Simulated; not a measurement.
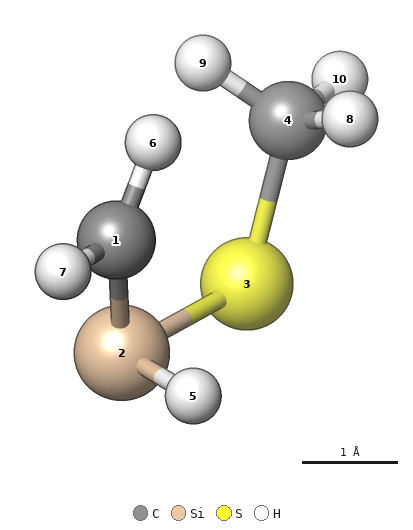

*The starting structure (ball-and-stick view, seen at a tilt; atoms are numbered from 1 in the order of the input).*

# Molecular dynamics, with input and output: C$_{2}$H$_{6}$SSi (part 1 of 5)

- system: C$_{2}$H$_{6}$SSi
- method: RKS B3LYP/def2-SVP

It belongs to a series of runs on one base structure; here: dynamics from the highest image of the converged band. Figures and captions count atoms from 1; the log counts them from 0 in places.

## What the program printed
```
Engine: dft, x86_64-unknown-linux-gnu
Functional definition: B3LYP
  parameter a0 = 0.2
  parameter ax = 0.72
  parameter ac = 0.81
  exchange = (1 - a0 - ax)*slater_x + ax*b88_x + a0*exact_x
  correlation = (1 - ac)*vwn_rpa_c + ac*lyp_c
1008 factors; integrals over basis functions are off by at most 3.5e-4 eV
mean field evaluation 1: about -20864.4083 eV, gradient 6.5e1 eV
mean field evaluation 2: about -20838.2081 eV, gradient 1.0e2 eV
mean field evaluation 4: about -20875.4954 eV, gradient 1.3e1 eV
mean field evaluation 8: about -20876.0917 eV, gradient 3.4e-1 eV
mean field evaluation 16: about -20876.0920 eV, gradient 1.9e-5 eV
mean field -20876.09202428 eV, -767.1822315689 hartree, gradient 1.9e-5 eV, S^2 0.000000; 0 other end points of the search recorded, 0 dependent functions left out
the calculation of the forces begins
reference -20876.09226621 eV, -767.1822404595 hartree; 24, 24 occupied and 70, 70 virtual orbitals, 1008 factors
md step     0: t =     0.00 fs  T =   300.0 K  F+E_penalty+E_count = -20876.09202428 eV  E_kin = 0.310224 eV  conserved = -20875.78180028 eV  (28 SCF iters)
these checks for a lower state are left out or cut short: starts, cluster_reference, orbital_swaps, neighbouring_geometries, increment
1008 factors; integrals over basis functions are off by at most 3.7e-4 eV
mean field -20876.08531139 eV, -767.1819848748 hartree, gradient 8.3e-5 eV, S^2 0.000000; 0 other end points of the search recorded, 0 dependent functions left out
the calculation of the forces begins
reference -20876.08555336 eV, -767.1819937671 hartree; 24, 24 occupied and 70, 70 virtual orbitals, 1008 factors
md step     1: t =     0.50 fs  T =   293.6 K  F+E_penalty+E_count = -20876.08531139 eV  E_kin = 0.303604 eV  conserved = -20875.78170700 eV  (28 SCF iters)
[... from here on the SCF iterations and repeated set-up lines of each step are left out, up to the last step ...]
md step     2: t =     1.00 fs  T =   275.4 K  F+E_penalty+E_count = -20876.06626314 eV  E_kin = 0.284811 eV  conserved = -20875.78145209 eV  (28 SCF iters)
md step     3: t =     1.50 fs  T =   249.3 K  F+E_penalty+E_count = -20876.03888450 eV  E_kin = 0.257767 eV  conserved = -20875.78111789 eV  (28 SCF iters)
md step     4: t =     2.00 fs  T =   220.2 K  F+E_penalty+E_count = -20876.00845892 eV  E_kin = 0.227668 eV  conserved = -20875.78079092 eV  (27 SCF iters)
md step     5: t =     2.50 fs  T =   193.1 K  F+E_penalty+E_count = -20875.98018154 eV  E_kin = 0.199641 eV  conserved = -20875.78054089 eV  (27 SCF iters)
md step     6: t =     3.00 fs  T =   171.8 K  F+E_penalty+E_count = -20875.95804109 eV  E_kin = 0.177631 eV  conserved = -20875.78041023 eV  (26 SCF iters)
md step     7: t =     3.50 fs  T =   158.3 K  F+E_penalty+E_count = -20875.94412593 eV  E_kin = 0.163713 eV  conserved = -20875.78041261 eV  (25 SCF iters)
md step     8: t =     4.00 fs  T =   152.7 K  F+E_penalty+E_count = -20875.93840046 eV  E_kin = 0.157866 eV  conserved = -20875.78053415 eV  (26 SCF iters)
md step     9: t =     4.50 fs  T =   153.0 K  F+E_penalty+E_count = -20875.93893971 eV  E_kin = 0.158205 eV  conserved = -20875.78073484 eV  (27 SCF iters)
md step    10: t =     5.00 fs  T =   156.3 K  F+E_penalty+E_count = -20875.94258815 eV  E_kin = 0.161636 eV  conserved = -20875.78095229 eV  (27 SCF iters)
md step    11: t =     5.50 fs  T =   159.4 K  F+E_penalty+E_count = -20875.94597735 eV  E_kin = 0.164869 eV  conserved = -20875.78110879 eV  (27 SCF iters)
md step    12: t =     6.00 fs  T =   160.2 K  F+E_penalty+E_count = -20875.94676307 eV  E_kin = 0.165635 eV  conserved = -20875.78112851 eV  (27 SCF iters)
md step    13: t =     6.50 fs  T =   158.4 K  F+E_penalty+E_count = -20875.94479342 eV  E_kin = 0.163827 eV  conserved = -20875.78096648 eV  (27 SCF iters)
md step    14: t =     7.00 fs  T =   156.8 K  F+E_penalty+E_count = -20875.94275409 eV  E_kin = 0.162112 eV  conserved = -20875.78064180 eV  (27 SCF iters)
md step    15: t =     7.50 fs  T =   160.1 K  F+E_penalty+E_count = -20875.94580137 eV  E_kin = 0.165548 eV  conserved = -20875.78025359 eV  (27 SCF iters)
md step    16: t =     8.00 fs  T =   174.1 K  F+E_penalty+E_count = -20875.95998409 eV  E_kin = 0.180030 eV  conserved = -20875.77995458 eV  (27 SCF iters)
md step    17: t =     8.50 fs  T =   203.1 K  F+E_penalty+E_count = -20875.98990372 eV  E_kin = 0.210027 eV  conserved = -20875.77987678 eV  (26 SCF iters)
md step    18: t =     9.00 fs  T =   248.2 K  F+E_penalty+E_count = -20876.03673219 eV  E_kin = 0.256682 eV  conserved = -20875.78005047 eV  (27 SCF iters)
md step    19: t =     9.50 fs  T =   306.9 K  F+E_penalty+E_count = -20876.09777926 eV  E_kin = 0.317401 eV  conserved = -20875.78037858 eV  (27 SCF iters)
md step    20: t =    10.00 fs  T =   374.5 K  F+E_penalty+E_count = -20876.16798746 eV  E_kin = 0.387300 eV  conserved = -20875.78068762 eV  (29 SCF iters)
md step    21: t =    10.50 fs  T =   446.5 K  F+E_penalty+E_count = -20876.24257850 eV  E_kin = 0.461755 eV  conserved = -20875.78082371 eV  (27 SCF iters)
md step    22: t =    11.00 fs  T =   521.0 K  F+E_penalty+E_count = -20876.31944959 eV  E_kin = 0.538727 eV  conserved = -20875.78072279 eV  (27 SCF iters)
md step    23: t =    11.50 fs  T =   599.4 K  F+E_penalty+E_count = -20876.40024402 eV  E_kin = 0.619816 eV  conserved = -20875.78042753 eV  (27 SCF iters)
md step    24: t =    12.00 fs  T =   686.4 K  F+E_penalty+E_count = -20876.48981337 eV  E_kin = 0.709751 eV  conserved = -20875.78006230 eV  (27 SCF iters)
md step    25: t =    12.50 fs  T =   787.8 K  F+E_penalty+E_count = -20876.59441668 eV  E_kin = 0.814617 eV  conserved = -20875.77979933 eV  (27 SCF iters)
md step    26: t =    13.00 fs  T =   908.4 K  F+E_penalty+E_count = -20876.71917616 eV  E_kin = 0.939343 eV  conserved = -20875.77983313 eV  (27 SCF iters)
md step    27: t =    13.50 fs  T =  1049.1 K  F+E_penalty+E_count = -20876.86520313 eV  E_kin = 1.084842 eV  conserved = -20875.78036067 eV  (27 SCF iters)
md step    28: t =    14.00 fs  T =  1204.2 K  F+E_penalty+E_count = -20877.02674045 eV  E_kin = 1.245201 eV  conserved = -20875.78153905 eV  (27 SCF iters)
md step    29: t =    14.50 fs  T =  1359.3 K  F+E_penalty+E_count = -20877.18898486 eV  E_kin = 1.405599 eV  conserved = -20875.78338583 eV  (27 SCF iters)
md step    30: t =    15.00 fs  T =  1491.7 K  F+E_penalty+E_count = -20877.32810967 eV  E_kin = 1.542534 eV  conserved = -20875.78557601 eV  (26 SCF iters)
md step    31: t =    15.50 fs  T =  1575.4 K  F+E_penalty+E_count = -20877.41632847 eV  E_kin = 1.629116 eV  conserved = -20875.78721279 eV  (26 SCF iters)
md step    32: t =    16.00 fs  T =  1593.5 K  F+E_penalty+E_count = -20877.43478213 eV  E_kin = 1.647809 eV  conserved = -20875.78697304 eV  (30 SCF iters)
md step    33: t =    16.50 fs  T =  1554.0 K  F+E_penalty+E_count = -20877.39119142 eV  E_kin = 1.606943 eV  conserved = -20875.78424849 eV  (27 SCF iters)
md step    34: t =    17.00 fs  T =  1494.5 K  F+E_penalty+E_count = -20877.32618196 eV  E_kin = 1.545465 eV  conserved = -20875.78071708 eV  (26 SCF iters)
md step    35: t =    17.50 fs  T =  1460.1 K  F+E_penalty+E_count = -20877.28929857 eV  E_kin = 1.509817 eV  conserved = -20875.77948164 eV  (26 SCF iters)
md step    36: t =    18.00 fs  T =  1467.0 K  F+E_penalty+E_count = -20877.29834832 eV  E_kin = 1.516985 eV  conserved = -20875.78136300 eV  (27 SCF iters)
md step    37: t =    18.50 fs  T =  1493.7 K  F+E_penalty+E_count = -20877.32858101 eV  E_kin = 1.544602 eV  conserved = -20875.78397946 eV  (27 SCF iters)
md step    38: t =    19.00 fs  T =  1506.7 K  F+E_penalty+E_count = -20877.34313817 eV  E_kin = 1.558022 eV  conserved = -20875.78511584 eV  (27 SCF iters)
md step    39: t =    19.50 fs  T =  1488.1 K  F+E_penalty+E_count = -20877.32349536 eV  E_kin = 1.538814 eV  conserved = -20875.78468120 eV  (27 SCF iters)
md step    40: t =    20.00 fs  T =  1440.2 K  F+E_penalty+E_count = -20877.27287688 eV  E_kin = 1.489236 eV  conserved = -20875.78364039 eV  (27 SCF iters)
md step    41: t =    20.50 fs  T =  1374.6 K  F+E_penalty+E_count = -20877.20413389 eV  E_kin = 1.421423 eV  conserved = -20875.78271083 eV  (27 SCF iters)
md step    42: t =    21.00 fs  T =  1303.2 K  F+E_penalty+E_count = -20877.12965703 eV  E_kin = 1.347576 eV  conserved = -20875.78208056 eV  (27 SCF iters)
md step    43: t =    21.50 fs  T =  1234.6 K  F+E_penalty+E_count = -20877.05831373 eV  E_kin = 1.276663 eV  conserved = -20875.78165050 eV  (27 SCF iters)
md step    44: t =    22.00 fs  T =  1175.2 K  F+E_penalty+E_count = -20876.99655613 eV  E_kin = 1.215269 eV  conserved = -20875.78128718 eV  (27 SCF iters)
md step    45: t =    22.50 fs  T =  1130.7 K  F+E_penalty+E_count = -20876.95019131 eV  E_kin = 1.169264 eV  conserved = -20875.78092712 eV  (27 SCF iters)
md step    46: t =    23.00 fs  T =  1106.9 K  F+E_penalty+E_count = -20876.92520338 eV  E_kin = 1.144624 eV  conserved = -20875.78057908 eV  (27 SCF iters)
md step    47: t =    23.50 fs  T =  1109.4 K  F+E_penalty+E_count = -20876.92751706 eV  E_kin = 1.147224 eV  conserved = -20875.78029342 eV  (27 SCF iters)
md step    48: t =    24.00 fs  T =  1143.0 K  F+E_penalty+E_count = -20876.96212869 eV  E_kin = 1.181989 eV  conserved = -20875.78013944 eV  (27 SCF iters)
md step    49: t =    24.50 fs  T =  1210.5 K  F+E_penalty+E_count = -20877.03195031 eV  E_kin = 1.251747 eV  conserved = -20875.78020353 eV  (27 SCF iters)
md step    50: t =    25.00 fs  T =  1311.1 K  F+E_penalty+E_count = -20877.13642361 eV  E_kin = 1.355820 eV  conserved = -20875.78060392 eV  (27 SCF iters)
md step    51: t =    25.50 fs  T =  1439.2 K  F+E_penalty+E_count = -20877.26972849 eV  E_kin = 1.488218 eV  conserved = -20875.78151009 eV  (29 SCF iters)
md step    52: t =    26.00 fs  T =  1581.3 K  F+E_penalty+E_count = -20877.41837132 eV  E_kin = 1.635227 eV  conserved = -20875.78314462 eV  (29 SCF iters)
md step    53: t =    26.50 fs  T =  1714.1 K  F+E_penalty+E_count = -20877.55827073 eV  E_kin = 1.772558 eV  conserved = -20875.78571261 eV  (30 SCF iters)
md step    54: t =    27.00 fs  T =  1802.1 K  F+E_penalty+E_count = -20877.65265021 eV  E_kin = 1.863515 eV  conserved = -20875.78913559 eV  (30 SCF iters)
md step    55: t =    27.50 fs  T =  1801.1 K  F+E_penalty+E_count = -20877.65497754 eV  E_kin = 1.862524 eV  conserved = -20875.79245357 eV  (29 SCF iters)
md step    56: t =    28.00 fs  T =  1675.2 K  F+E_penalty+E_count = -20877.52550281 eV  E_kin = 1.732339 eV  conserved = -20875.79316396 eV  (30 SCF iters)
md step    57: t =    28.50 fs  T =  1431.5 K  F+E_penalty+E_count = -20877.26847703 eV  E_kin = 1.480265 eV  conserved = -20875.78821252 eV  (29 SCF iters)
md step    58: t =    29.00 fs  T =  1152.8 K  F+E_penalty+E_count = -20876.97077437 eV  E_kin = 1.192060 eV  conserved = -20875.77871459 eV  (27 SCF iters)
md step    59: t =    29.50 fs  T =   970.2 K  F+E_penalty+E_count = -20876.77627518 eV  E_kin = 1.003219 eV  conserved = -20875.77305650 eV  (27 SCF iters)
md step    60: t =    30.00 fs  T =   956.9 K  F+E_penalty+E_count = -20876.76687038 eV  E_kin = 0.989524 eV  conserved = -20875.77734649 eV  (27 SCF iters)
md step    61: t =    30.50 fs  T =  1059.1 K  F+E_penalty+E_count = -20876.88112122 eV  E_kin = 1.095234 eV  conserved = -20875.78588691 eV  (27 SCF iters)
md step    62: t =    31.00 fs  T =  1159.0 K  F+E_penalty+E_count = -20876.98903435 eV  E_kin = 1.198525 eV  conserved = -20875.79050897 eV  (27 SCF iters)
md step    63: t =    31.50 fs  T =  1178.1 K  F+E_penalty+E_count = -20877.00823615 eV  E_kin = 1.218260 eV  conserved = -20875.78997625 eV  (27 SCF iters)
md step    64: t =    32.00 fs  T =  1106.9 K  F+E_penalty+E_count = -20876.93172480 eV  E_kin = 1.144674 eV  conserved = -20875.78705065 eV  (27 SCF iters)
md step    65: t =    32.50 fs  T =   976.2 K  F+E_penalty+E_count = -20876.79352642 eV  E_kin = 1.009511 eV  conserved = -20875.78401576 eV  (27 SCF iters)
md step    66: t =    33.00 fs  T =   824.8 K  F+E_penalty+E_count = -20876.63464457 eV  E_kin = 0.852896 eV  conserved = -20875.78174848 eV  (27 SCF iters)
md step    67: t =    33.50 fs  T =   684.1 K  F+E_penalty+E_count = -20876.48773800 eV  E_kin = 0.707409 eV  conserved = -20875.78032895 eV  (27 SCF iters)
md step    68: t =    34.00 fs  T =   575.0 K  F+E_penalty+E_count = -20876.37416325 eV  E_kin = 0.594591 eV  conserved = -20875.77957242 eV  (28 SCF iters)
md step    69: t =    34.50 fs  T =   509.1 K  F+E_penalty+E_count = -20876.30576319 eV  E_kin = 0.526500 eV  conserved = -20875.77926328 eV  (28 SCF iters)
md step    70: t =    35.00 fs  T =   491.6 K  F+E_penalty+E_count = -20876.28762821 eV  E_kin = 0.508395 eV  conserved = -20875.77923335 eV  (27 SCF iters)
md step    71: t =    35.50 fs  T =   523.2 K  F+E_penalty+E_count = -20876.32041676 eV  E_kin = 0.541026 eV  conserved = -20875.77939102 eV  (27 SCF iters)
md step    72: t =    36.00 fs  T =   601.4 K  F+E_penalty+E_count = -20876.40166904 eV  E_kin = 0.621935 eV  conserved = -20875.77973385 eV  (27 SCF iters)
md step    73: t =    36.50 fs  T =   720.9 K  F+E_penalty+E_count = -20876.52586827 eV  E_kin = 0.745520 eV  conserved = -20875.78034834 eV  (27 SCF iters)
md step    74: t =    37.00 fs  T =   872.1 K  F+E_penalty+E_count = -20876.68324394 eV  E_kin = 0.901849 eV  conserved = -20875.78139526 eV  (27 SCF iters)
md step    75: t =    37.50 fs  T =  1039.1 K  F+E_penalty+E_count = -20876.85758531 eV  E_kin = 1.074520 eV  conserved = -20875.78306523 eV  (27 SCF iters)
md step    76: t =    38.00 fs  T =  1197.6 K  F+E_penalty+E_count = -20877.02384201 eV  E_kin = 1.238382 eV  conserved = -20875.78546006 eV  (27 SCF iters)
md step    77: t =    38.50 fs  T =  1314.4 K  F+E_penalty+E_count = -20877.14748784 eV  E_kin = 1.359182 eV  conserved = -20875.78830536 eV  (27 SCF iters)
md step    78: t =    39.00 fs  T =  1353.3 K  F+E_penalty+E_count = -20877.18995812 eV  E_kin = 1.399468 eV  conserved = -20875.79048984 eV  (27 SCF iters)
md step    79: t =    39.50 fs  T =  1292.3 K  F+E_penalty+E_count = -20877.12627212 eV  E_kin = 1.336361 eV  conserved = -20875.78991131 eV  (27 SCF iters)
md step    80: t =    40.00 fs  T =  1150.4 K  F+E_penalty+E_count = -20876.97467757 eV  E_kin = 1.189641 eV  conserved = -20875.78503657 eV  (27 SCF iters)
md step    81: t =    40.50 fs  T =  1001.1 K  F+E_penalty+E_count = -20876.81359353 eV  E_kin = 1.035236 eV  conserved = -20875.77835736 eV  (27 SCF iters)
md step    82: t =    41.00 fs  T =   933.3 K  F+E_penalty+E_count = -20876.74129681 eV  E_kin = 0.965155 eV  conserved = -20875.77614210 eV  (28 SCF iters)
md step    83: t =    41.50 fs  T =   976.1 K  F+E_penalty+E_count = -20876.78985944 eV  E_kin = 1.009330 eV  conserved = -20875.78052957 eV  (27 SCF iters)
md step    84: t =    42.00 fs  T =  1073.9 K  F+E_penalty+E_count = -20876.89676254 eV  E_kin = 1.110467 eV  conserved = -20875.78629581 eV  (27 SCF iters)
md step    85: t =    42.50 fs  T =  1146.6 K  F+E_penalty+E_count = -20876.97421306 eV  E_kin = 1.185666 eV  conserved = -20875.78854696 eV  (27 SCF iters)
md step    86: t =    43.00 fs  T =  1153.2 K  F+E_penalty+E_count = -20876.97980326 eV  E_kin = 1.192535 eV  conserved = -20875.78726869 eV  (27 SCF iters)
md step    87: t =    43.50 fs  T =  1100.8 K  F+E_penalty+E_count = -20876.92294695 eV  E_kin = 1.138276 eV  conserved = -20875.78467108 eV  (27 SCF iters)
md step    88: t =    44.00 fs  T =  1019.0 K  F+E_penalty+E_count = -20876.83608129 eV  E_kin = 1.053692 eV  conserved = -20875.78238892 eV  (27 SCF iters)
md step    89: t =    44.50 fs  T =   937.4 K  F+E_penalty+E_count = -20876.75033566 eV  E_kin = 0.969367 eV  conserved = -20875.78096905 eV  (27 SCF iters)
md step    90: t =    45.00 fs  T =   875.9 K  F+E_penalty+E_count = -20876.68604431 eV  E_kin = 0.905725 eV  conserved = -20875.78031936 eV  (27 SCF iters)
md step    91: t =    45.50 fs  T =   844.1 K  F+E_penalty+E_count = -20876.65301378 eV  E_kin = 0.872867 eV  conserved = -20875.78014670 eV  (27 SCF iters)
md step    92: t =    46.00 fs  T =   845.3 K  F+E_penalty+E_count = -20876.65427947 eV  E_kin = 0.874089 eV  conserved = -20875.78019044 eV  (27 SCF iters)
md step    93: t =    46.50 fs  T =   879.4 K  F+E_penalty+E_count = -20876.68972095 eV  E_kin = 0.909421 eV  conserved = -20875.78030041 eV  (27 SCF iters)
md step    94: t =    47.00 fs  T =   945.5 K  F+E_penalty+E_count = -20876.75819266 eV  E_kin = 0.977757 eV  conserved = -20875.78043577 eV  (27 SCF iters)
md step    95: t =    47.50 fs  T =  1041.9 K  F+E_penalty+E_count = -20876.85808951 eV  E_kin = 1.077456 eV  conserved = -20875.78063318 eV  (27 SCF iters)
md step    96: t =    48.00 fs  T =  1166.1 K  F+E_penalty+E_count = -20876.98677077 eV  E_kin = 1.205795 eV  conserved = -20875.78097583 eV  (26 SCF iters)
md step    97: t =    48.50 fs  T =  1313.0 K  F+E_penalty+E_count = -20877.13930016 eV  E_kin = 1.357725 eV  conserved = -20875.78157535 eV  (27 SCF iters)
md step    98: t =    49.00 fs  T =  1474.0 K  F+E_penalty+E_count = -20877.30681662 eV  E_kin = 1.524261 eV  conserved = -20875.78255605 eV  (27 SCF iters)
md step    99: t =    49.50 fs  T =  1635.1 K  F+E_penalty+E_count = -20877.47481452 eV  E_kin = 1.690791 eV  conserved = -20875.78402336 eV  (27 SCF iters)
md step   100: t =    50.00 fs  T =  1775.4 K  F+E_penalty+E_count = -20877.62188169 eV  E_kin = 1.835910 eV  conserved = -20875.78597204 eV  (27 SCF iters)
md step   101: t =    50.50 fs  T =  1868.6 K  F+E_penalty+E_count = -20877.72034484 eV  E_kin = 1.932268 eV  conserved = -20875.78807709 eV  (26 SCF iters)
md step   102: t =    51.00 fs  T =  1888.1 K  F+E_penalty+E_count = -20877.74183351 eV  E_kin = 1.952412 eV  conserved = -20875.78942119 eV  (26 SCF iters)
md step   103: t =    51.50 fs  T =  1820.6 K  F+E_penalty+E_count = -20877.67117327 eV  E_kin = 1.882603 eV  conserved = -20875.78857070 eV  (27 SCF iters)
md step   104: t =    52.00 fs  T =  1683.9 K  F+E_penalty+E_count = -20877.52608551 eV  E_kin = 1.741277 eV  conserved = -20875.78480869 eV  (26 SCF iters)
md step   105: t =    52.50 fs  T =  1532.1 K  F+E_penalty+E_count = -20877.36441525 eV  E_kin = 1.584305 eV  conserved = -20875.78011027 eV  (26 SCF iters)
md step   106: t =    53.00 fs  T =  1427.0 K  F+E_penalty+E_count = -20877.25408313 eV  E_kin = 1.475664 eV  conserved = -20875.77841917 eV  (27 SCF iters)
md step   107: t =    53.50 fs  T =  1390.9 K  F+E_penalty+E_count = -20877.21928057 eV  E_kin = 1.438312 eV  conserved = -20875.78096866 eV  (27 SCF iters)
md step   108: t =    54.00 fs  T =  1391.8 K  F+E_penalty+E_count = -20877.22385679 eV  E_kin = 1.439224 eV  conserved = -20875.78463242 eV  (27 SCF iters)
md step   109: t =    54.50 fs  T =  1379.6 K  F+E_penalty+E_count = -20877.21282876 eV  E_kin = 1.426602 eV  conserved = -20875.78622709 eV  (27 SCF iters)
md step   110: t =    55.00 fs  T =  1327.1 K  F+E_penalty+E_count = -20877.15778879 eV  E_kin = 1.372359 eV  conserved = -20875.78543018 eV  (27 SCF iters)
md step   111: t =    55.50 fs  T =  1239.1 K  F+E_penalty+E_count = -20877.06490767 eV  E_kin = 1.281338 eV  conserved = -20875.78356940 eV  (26 SCF iters)
md step   112: t =    56.00 fs  T =  1137.3 K  F+E_penalty+E_count = -20876.95789276 eV  E_kin = 1.176048 eV  conserved = -20875.78184501 eV  (26 SCF iters)
md step   113: t =    56.50 fs  T =  1044.1 K  F+E_penalty+E_count = -20876.86043039 eV  E_kin = 1.079642 eV  conserved = -20875.78078835 eV  (27 SCF iters)
md step   114: t =    57.00 fs  T =   973.9 K  F+E_penalty+E_count = -20876.78750013 eV  E_kin = 1.007070 eV  conserved = -20875.78042968 eV  (27 SCF iters)
md step   115: t =    57.50 fs  T =   931.9 K  F+E_penalty+E_count = -20876.74419896 eV  E_kin = 0.963645 eV  conserved = -20875.78055418 eV  (27 SCF iters)
md step   116: t =    58.00 fs  T =   916.4 K  F+E_penalty+E_count = -20876.72854124 eV  E_kin = 0.947655 eV  conserved = -20875.78088585 eV  (27 SCF iters)
md step   117: t =    58.50 fs  T =   922.8 K  F+E_penalty+E_count = -20876.73541653 eV  E_kin = 0.954209 eV  conserved = -20875.78120798 eV  (26 SCF iters)
md step   118: t =    59.00 fs  T =   946.1 K  F+E_penalty+E_count = -20876.75981341 eV  E_kin = 0.978395 eV  conserved = -20875.78141883 eV  (26 SCF iters)
```

The B3LYP/def2-SVP dynamics run behind this (10 atoms in its input) needed 4.7 min of wall time on 2 threads of Intel Xeon Platinum 8488C (Sapphire Rapids), with a peak memory of 0.2 GiB. Command: `dft run input.yaml --threads 2 --pin off --max-ram 3072MiB --backend cpu --events-out ev --progress --plain --runs-dir out`. The host was shared, and the program was a development build.
